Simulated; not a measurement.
# NbB2/SiC/Mg: conductance against the thickness of the layer, part 3 of 6

How fast does the current through NbB2/SiC/Mg fall with each added layer? The lower electrode is NbB2 AlB2(0001), the upper one Mg hcp(0001); the barrier is SiC wurtzite(0001) (whole bilayers). In the first transport cell, after relaxation, the nearest pair of electrode and barrier is Nb–C at 2.17 Å, along the normal, at the lower face and Mg–Si at 2.92 Å, at a slant, at the upper one. All share a net of side 3.09 Å, which strains the lower electrode by -0.6 %, the upper one by -3.1 % and the barrier by +0.0 %, against typed lattice constants near PBE's. The first steps treat the bulk electrodes alone.

PBE DFT, plane waves, PAW files (the session's first sound run).

So far: Starting point; Layer spacing of the electrode, 3 atoms, electrode NbB2 AlB2(0001); Layer spacing of the electrode, 2 atoms, electrode Mg hcp(0001); Relaxation.

**4. Relaxation (continued)**

The steps of the relaxation:

| step | energy less that of the first step (eV) | largest force component (eV/Å) |
| --- | --- | --- |
| 1 | 0.0000 | 1.7755 |
| 2 | -0.5916 | 1.1731 |
| 3 | -0.7600 | 0.1939 |
| 4 | -0.7675 | 0.0814 |
| 5 | -0.7688 | 0.0072 |

The run keeps the 6 symmetry operations that it works with, so distortions that break them were not tested.

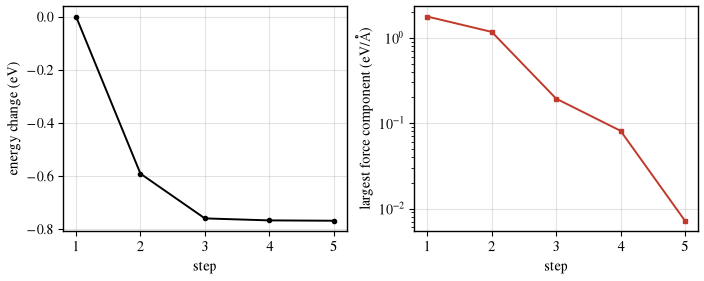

Energy and largest force along the relaxation.

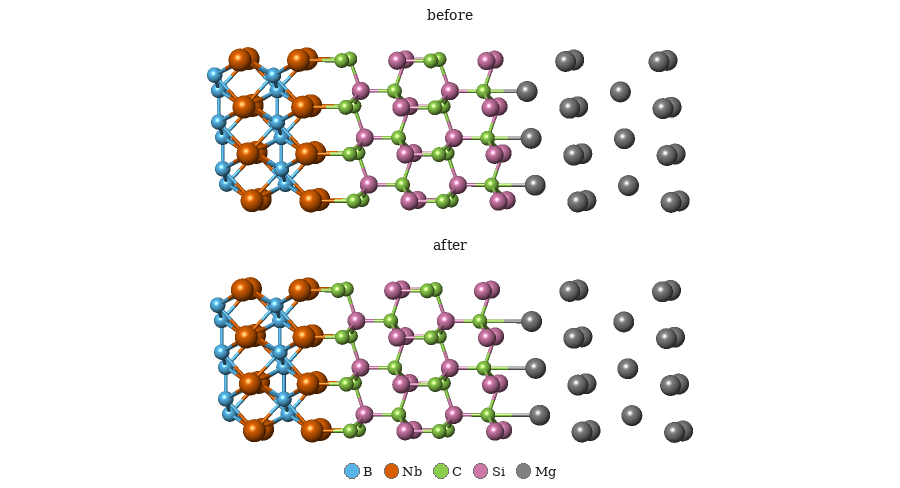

Before and after, at one scale. Bonds to atoms that aren't drawn are left out.

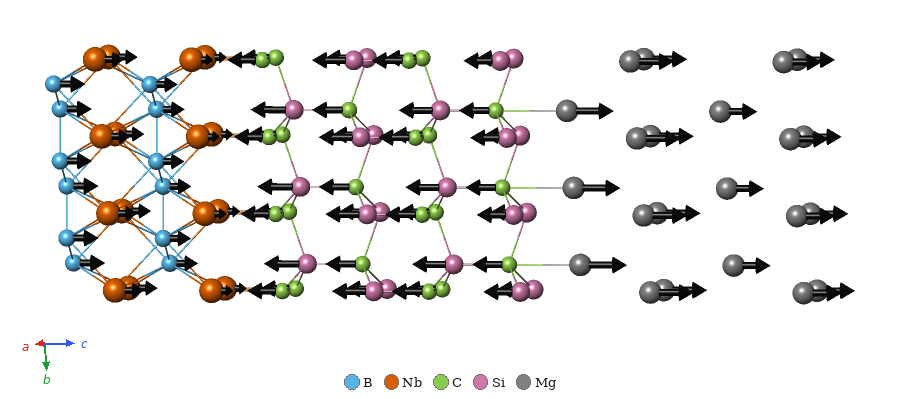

Displacements in the relaxation, exaggerated; the longest in the cell stands for 0.26 Å. Bonds to atoms that aren't drawn are left out. 1×3×1 cells are drawn. Some periodic images of atoms are drawn too.

The atoms that moved most (Å):

| atom | dx | dy | dz | length |
| --- | --- | --- | --- | --- |
| Mg15 | 0.000 | 0.000 | 0.260 | 0.260 |
| Si8 | 0.000 | 0.000 | -0.243 | 0.243 |
| Mg16 | 0.000 | 0.000 | 0.237 | 0.237 |
| Si10 | 0.000 | 0.000 | -0.233 | 0.233 |
| Si12 | 0.000 | 0.000 | -0.232 | 0.232 |
| C11 | 0.000 | 0.000 | -0.212 | 0.212 |
| C9 | 0.000 | 0.000 | -0.210 | 0.210 |
| C13 | 0.000 | 0.000 | -0.208 | 0.208 |

Numbers from this step:

- free energy: -20972.8864 eV
- Fermi energy: 5.235 eV

The largest force component on a free atom ends at 0.0072 eV/Å. At one or more of this run's solves the program warned of density in the dipole ramp over its bound, where dipole, forces and levels can be off.

**5. T(E) of the junction**

This step: PBE DFT, plane waves, PAW files; ballistic transmission by layer matching between semi-infinite leads.

System of this step: NbB2/SiC/Mg. The cell holds 41 atoms: 8 Nb, 14 B, 4 C, 4 Si and 11 Mg. Its edges and angles: a = 3.090 Å, b = 3.090 Å, c = 76.258 Å, α = 90.0°, β = 90.0°, γ = 120.0°. Regions: left electrode, 22 atoms (8 Nb and 14 B); barrier, 8 atoms (4 C and 4 Si); right electrode, 11 atoms (11 Mg). Vacuum lies along c.

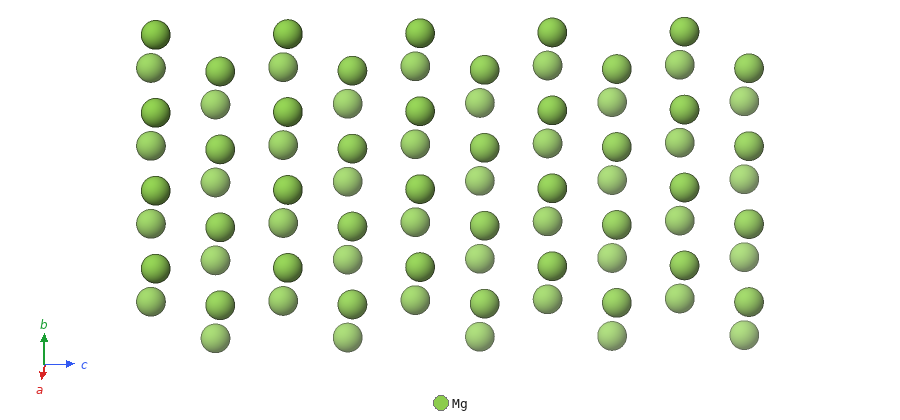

The cell of this step (niobium grey, boron orange, carbon red, silicon blue, magnesium green). Drawn is a stretch of 24 Å of the 62 Å that the atoms span along c, seen along the normal of the bc plane, with neighbouring cells across it.

The relaxed core is set between ideal electrode layers (this cell holds 8 atomic planes between the electrodes; where that differs from the relaxed slab, whole periods were copied in or cut out without a new relaxation), which the solver continues as semi-infinite leads. A wide energy window on a coarse mesh (12×12) shows where the Fermi level lies against the barrier's bands; the projected density of states shows how far the metals' states reach in.

input.yaml

```yaml
crystal:
  lattice:
    - [3.09, 0.0, 0.0]
    - [-1.545, 2.6760184977, 0.0]
    - [0.0, 0.0, 76.2584899797]
  atoms:
    - { symbol: Nb, position: [0.0, 0.0, 0.0917930581] }
    - { symbol: B, position: [0.33333333, 0.66666667, 0.1137452578] }
    - { symbol: B, position: [0.66666667, 0.33333333, 0.1137452578] }
    - { symbol: Nb, position: [0.0, 0.0, 0.1356974576] }
    - { symbol: B, position: [0.33333333, 0.66666667, 0.1576496573] }
    - { symbol: B, position: [0.66666667, 0.33333333, 0.1576496573] }
    - { symbol: Nb, position: [0.0, 0.0, 0.1796018571] }
    - { symbol: B, position: [0.33333333, 0.66666667, 0.2015540568] }
    - { symbol: B, position: [0.66666667, 0.33333333, 0.2015540568] }
    - { symbol: Nb, position: [0.0, 0.0, 0.2235062566] }
    - { symbol: B, position: [0.33333333, 0.66666667, 0.2454584564] }
    - { symbol: B, position: [0.66666667, 0.33333333, 0.2454584564] }
    - { symbol: Nb, position: [0.0, 0.0, 0.2674106561] }
    - { symbol: B, position: [0.33333333, 0.66666667, 0.2893628559] }
    - { symbol: B, position: [0.66666667, 0.33333333, 0.2893628559] }
    - { symbol: Nb, position: [0.0, 0.0, 0.3113150556] }
    - { symbol: B, position: [0.33333333, 0.66666667, 0.3332672554] }
    - { symbol: B, position: [0.66666667, 0.33333333, 0.3332672554] }
    - { symbol: Nb, position: [0.0, 0.0, 0.3552194551] }
    - { symbol: B, position: [0.33333333, 0.66666667, 0.3771716549] }
    - { symbol: B, position: [0.66666667, 0.33333333, 0.3771716549] }
    - { symbol: Nb, position: [0.0, 0.0, 0.3982194537] }
    - { symbol: C, position: [0.0, 0.0, 0.426677423] }
    - { symbol: Si, position: [0.33333333, 0.66666667, 0.434255124] }
    - { symbol: C, position: [0.33333333, 0.66666667, 0.4597609802] }
    - { symbol: Si, position: [0.0, 0.0, 0.467629147] }
    - { symbol: C, position: [0.0, 0.0, 0.492974204] }
    - { symbol: Si, position: [0.33333333, 0.66666667, 0.5008856475] }
    - { symbol: C, position: [0.33333333, 0.66666667, 0.5262612497] }
    - { symbol: Si, position: [0.0, 0.0, 0.534555223] }
    - { symbol: Mg, position: [0.33333333, 0.66666667, 0.5648325323] }
    - { symbol: Mg, position: [0.0, 0.0, 0.5993088979] }
    - { symbol: Mg, position: [0.33333333, 0.66666667, 0.6336309028] }
    - { symbol: Mg, position: [0.0, 0.0, 0.6679529077] }
    - { symbol: Mg, position: [0.33333333, 0.66666667, 0.7022749126] }
    - { symbol: Mg, position: [0.0, 0.0, 0.7365969175] }
    - { symbol: Mg, position: [0.33333333, 0.66666667, 0.7709189224] }
    - { symbol: Mg, position: [0.0, 0.0, 0.8052409273] }
    - { symbol: Mg, position: [0.33333333, 0.66666667, 0.8395629321] }
    - { symbol: Mg, position: [0.0, 0.0, 0.873884937] }
    - { symbol: Mg, position: [0.33333333, 0.66666667, 0.9082069419] }
kpoints:
  mp_grid: { grid: [12, 12, 1] }
scf:
  occupations: { method: fermi_dirac, width: 0.1 }
  max_iter: 150
hamiltonian:
  xc: pbe
output:
  transmission:
    kmesh: [12, 12]
    e_range: [-2.5, 2.5]
    de: 0.1
    leads: [[9, 12], [35, 37]]
  dos: { projected: true, e_range: [-6, 5], de: 0.05 }
  write_potential: true
  write_density: true
  volumetric_format: npy
  elf: true
```

Started as:

```bash
$ dft run input.yaml --threads 4 --pin off --max-ram 10240MiB --backend cpu --events-out ev --progress --plain --runs-dir out
```

Numbers of over 12 decimals in the logs are rounded to 6 here.

The program printed:

```text
[...]
Crystal: 41 atoms, lattice volume = 630.574 Å³
Basis set: ecut = 420 eV, 12255 PW (Γ)
Bands: 185, of which v1, the nominal top of the filled ones, is band 144 counted from 1 (143 counted from 0)
Symmetry: 6 space group operations
[...]
k-points: 19 of 144 (time reversal used)
[...]
SCF iter   1: F=—  HF=-63324.775755 eV  |F-HF|=—  |Δ(HF+E_count)|=         —  Δρ=1.06e-2  dr2=3.09e2  ethr=1.77e-3  ⟨swp⟩=15.3  Hψ=24819  notcnv=0  defer=86
[...]
SCF iter  10: F=-63324.167131 eV  HF=-63324.167131 eV  |F-HF|=1.07e-8  |Δ(HF+E_count)|=   4.21e-9  Δρ=6.37e-7  dr2=1.66e-8  ethr=3.47e-11  ⟨swp⟩=19.1  Hψ=13507  notcnv=0
SCF 1 converged in 10 iterations: F = -63324.167131 eV  dr2 = 1.66e-8
[...]
transmission: 132 of 1311 steps passed
transmission: 263 of 1311 steps passed
[...]
transmission: 1311 of 1311 steps passed
WARN: The output density's exchange-correlation potential varies sharply where the density is thin. Do not read a vacuum level from v_tot or v_xc, or from such a field of the output density. On a cell that repeats whose density bears no net charge and no dipole along the vacuum's axis use v_es (v_loc + v_h of the components); under efield.dipole_correction with no amplitude use v_es + v_field, which holds any externa [...]
SCF converged after 10 iterations
Free energy (F): -63324.167131 eV
[...]
Internal energy: -63323.677722 eV  (E = F + TS)
E sigma→0 (E₀):  -63323.922426 eV
Entropy (-TS):   -0.489409 eV (-11.937 meV/atom)
Fermi energy:    9.234849 eV
[...]
--- Band table (eV; the first three rows and the last of 19) ---
  k-point 0: bands = [... 140 lower, 8.2855, 8.2855, 8.3705, 8.3705, 8.3930, 8.6211, 8.7868, 8.7868, ... 37 higher]
  k-point 1: bands = [... 140 lower, 8.1848, 8.2565, 8.4916, 8.5171, 8.5770, 8.7272, 8.8408, 8.9309, ... 37 higher]
  k-point 2: bands = [... 140 lower, 8.2635, 8.6576, 8.6844, 8.8121, 8.9233, 9.0165, 9.0649, 9.1555, ... 37 higher]
  k-point 18: bands = [... 140 lower, 9.1866, 9.1994, 9.3042, 9.4201, 9.4759, 9.4801, 9.4856, 9.4891, ... 37 higher]
--- Transmission ---
  basis      : 73 plane waves across, 69 finite elements along
  points     : 19, standing for a mesh of 12 x 12
  energies   : 51 from -2.500000 to 2.500000 eV about the Fermi level, 0.100000 eV apart; the leads are filled to 0.000000 eV, and channels, transmission and decay are at 0.000000 eV
  crystal 0  : Nb1B2, at the sites [9, 12], period 3.3481 Å, over 23.44 Å; its Hamiltonian steps by up to 4.5 meV
    offset         : up to 0.0000 Å between an atom of the period and one for which it stands
    channels       : 1.409722e0 a spin
    conductance    : none, the energies end too early or step too widely for 300 K: set another output.transmission.e_range or a lower de, or, where they end at an eighth of basis.ecutwfc, a higher one
    slowest decay  : 0.0392 /Å at (0.3333, 0.3333)
  crystal 1  : Mg2, at the sites [35, 37], period 5.2347 Å, over 26.17 Å; its Hamiltonian steps by up to 14.1 meV
[...]
channels       : 8.402778e-1 a spin
[...]
slowest decay  : 0.0117 /Å at (0.1667, 0.1667)
  junction   : crystal 0 to crystal 1, 20.13 to 52.94 Å
    transmission   : 8.801152e-3 a spin
[...]
```

Run time: 3.3 min. Hardware: 4 threads of Arm Neoverse V2, shared host; peak memory 3.9 GiB; 13 min of CPU time.

This step gave:

- free energy: -63324.1671 eV
- Fermi energy: 9.235 eV
- level to which the leads are filled: 0 eV from the Fermi level
- transmission at the Fermi level (a spin, zone mean): 0.008801
- channels of the lower lead: 1.410
- channels of the upper lead: 0.8403
- potential step in the lower lead: 4.5 meV
- potential step in the upper lead: 14.1 meV

One spin. Table of transmission, zone mean by energy, zero at the Fermi level:

| energy (eV) | transmission, zone mean |
| --- | --- |
| -2.50 | 0.0368 |
| -2.30 | 0.0457 |
| -2.20 | 0.0241 |
| -2.10 | 0.0289 |
| -1.90 | 0.00894 |
| -1.60 | 0.0269 |
| -1.30 | 0.00801 |
| -1.10 | 0.0537 |
| -1.00 | 0.0222 |
| -0.70 | 0.00706 |
| -0.40 | 0.00719 |
| -0.20 | 0.0478 |
| -0.10 | 0.00786 |
| 0.00 | 0.00880 |
| 0.10 | 0.0124 |
| 0.40 | 0.00378 |
| 0.70 | 0.00424 |
| 1.00 | 0.00397 |
| 1.30 | 0.00517 |
| 1.60 | 0.00962 |
| 1.90 | 0.00396 |
| 2.20 | 0.00686 |
| 2.30 | 0.0521 |
| 2.50 | 0.0298 |

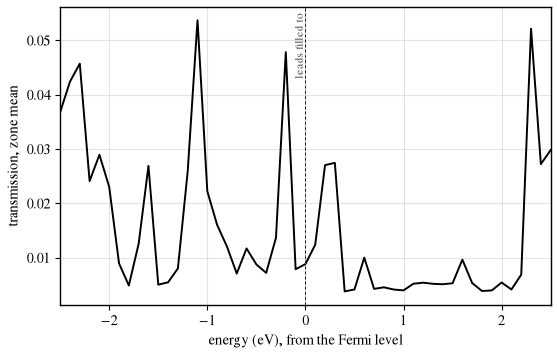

Transmission, zone mean against energy.

One spin. Table of open channels, zone mean by energy, zero at the Fermi level:

| energy (eV) | lower lead | upper lead |
| --- | --- | --- |
| -2.5000 | 0.646 | 0.840 |
| -2.3000 | 0.438 | 0.840 |
| -2.0000 | 0.229 | 0.861 |
| -1.8000 | 0.257 | 0.917 |
| -1.5000 | 0.312 | 0.965 |
| -1.3000 | 0.479 | 0.965 |
| -1.0000 | 0.785 | 1.01 |
| -0.8000 | 0.743 | 1.01 |
| -0.5000 | 1.03 | 0.812 |
| -0.3000 | 1.20 | 0.840 |
| 0.0000 | 1.41 | 0.840 |
| 0.2000 | 1.40 | 0.924 |
| 0.5000 | 1.91 | 0.938 |
| 0.7000 | 2.08 | 1.19 |
| 1.0000 | 1.95 | 1.35 |
| 1.2000 | 1.92 | 1.31 |
| 1.5000 | 1.91 | 1.19 |
| 1.7000 | 1.51 | 1.27 |
| 2.0000 | 1.60 | 1.30 |
| 2.2000 | 1.81 | 1.30 |
| 2.5000 | 2.06 | 1.47 |

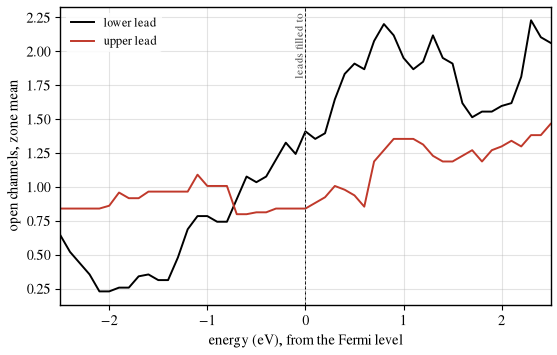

Open channels, zone mean against energy.

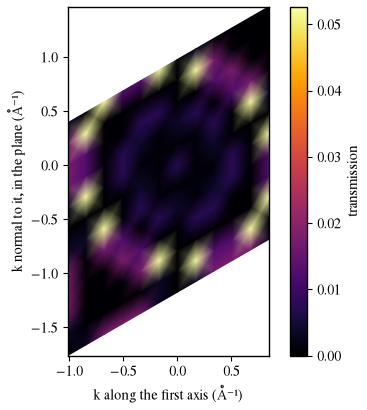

Transmission over k1 and k2. At 0.0000 eV from the Fermi level.

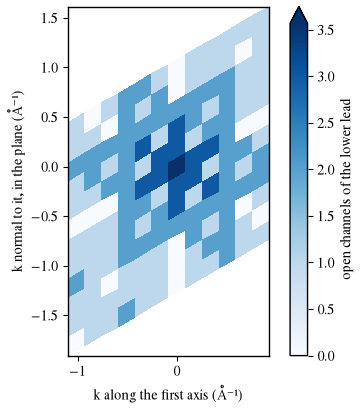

Open channels of the lower lead over k1 and k2. At 0.0000 eV from the Fermi level.

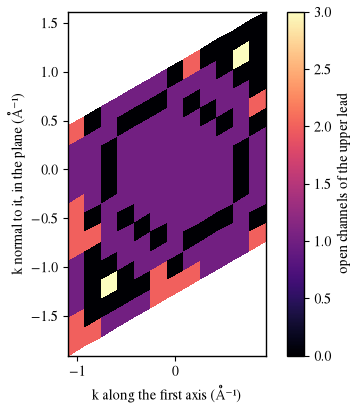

Open channels of the upper lead over k1 and k2. At 0.0000 eV from the Fermi level.

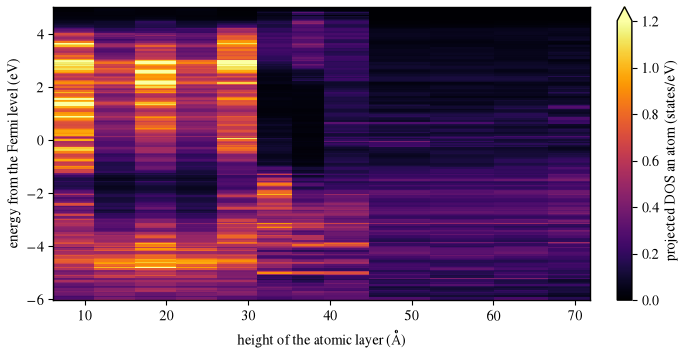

Projected DOS an atom over height of the atomic layer and energy from the Fermi level. Layers: Nb B2 Nb B2 Nb B2 Nb B2 Nb B2 Nb B2 Nb B2 Nb C Si C Si C Si C Si Mg Mg Mg Mg Mg Mg Mg Mg Mg Mg Mg; projections on atoms miss part of the total, and the computed bands can run out at the top of the range; a column is the mean of 3 neighbouring layers, the last of those left over.

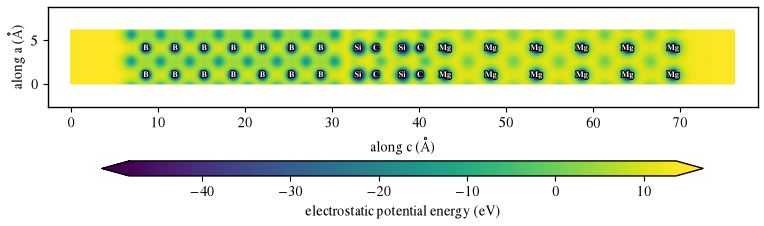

Electrostatic potential energy in the ca plane at fractional y = 0.667, with atoms of B and Si and C and Mg within 0.2 Å of it. With pseudopotentials it is smooth inside the atoms' cores, unlike the true potential.

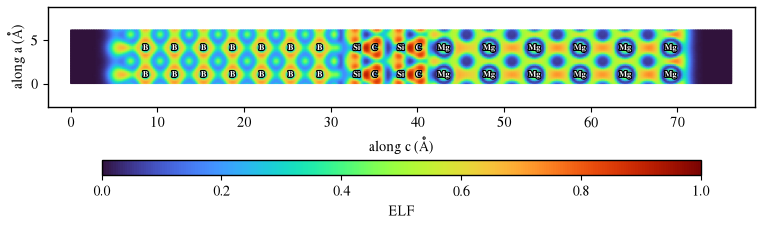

ELF in the ca plane at fractional y = 0.667, with atoms of B and Si and C and Mg within 0.2 Å of it. It is the smooth field of the valence electrons, not physical close to the nuclei.

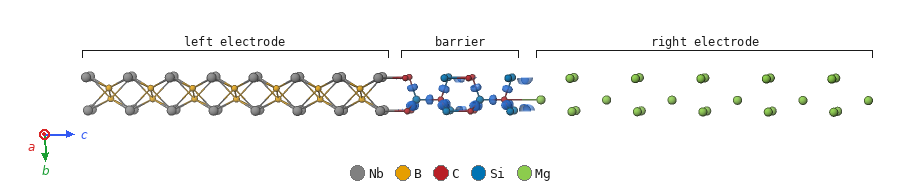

Surface of ELF = 0.85. Bonds to atoms that aren't drawn are left out.

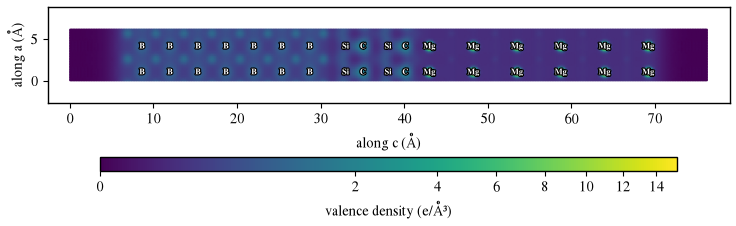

Valence density in the ca plane at fractional y = 0.667, with atoms of B and Si and C and Mg within 0.2 Å of it. It is the smooth field of the valence electrons, not physical close to the nuclei. The colour scale is stretched toward low values.

At the Fermi level the transmission is 0.0088, as a zone mean for one spin on this coarse mesh. At the Fermi level the layers of this cell's barrier hold from 0.012 to 0.19 states an eV and atom. In the worse lead the potential repeats within 14 meV, which the program lets pass.

(Continued in part 4 of 6.)

[Logs are printed without paths, hosts, clocks, repeated set-up lines and the standing remarks that a program may print on its own settings, such as how far it seeks lower states.]

[Hosts, paths, dates, database ids (printed as entryN), source tags and the programs' standing remarks are cut or masked in the printed files.]
